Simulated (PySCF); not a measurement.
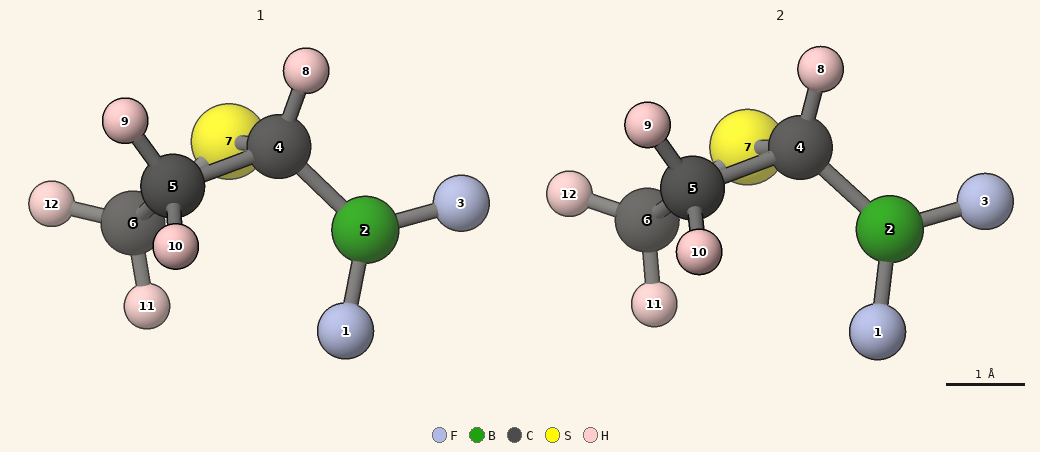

Two geometries of C₃H₅BF₂S, drawn at one scale. One is the start of a relaxation, the other its converged end. Style: ball-and-stick. Shown at a tilt.

The calculation used PBE0-D3(BJ)/def2-SVP geometry optimisation, gas phase in PySCF. 

Q: Which of the two is the end point?

A: Structure 1 is the relaxed one. The start comes from GFN2-xTB. Its atoms were then displaced at random by about 0.01 Å. The largest move after the best rigid fit is that of H11, 0.17 Å. Largest moves by element: H 0.17 Å, F 0.16 Å, S 0.09 Å, B 0.09 Å, C 0.08 Å. Near-neighbour distances that change, for instance: C4–C5 1.566 → 1.534 Å, C6–H12 1.074 → 1.099 Å, B2–F3 1.304 → 1.322 Å, C4–H8 1.081 → 1.099 Å. Bond angles that change, for instance: B2–C4–S7 101.9° → 97.6°, F1–B2–C4 125.1° → 121.4°, F1–B2–F3 113.3° → 117.1°. After 12 geometry steps the energy has fallen by 0.094 eV. The run took 86 s on 1 thread of Arm Neoverse V1 (shared host).
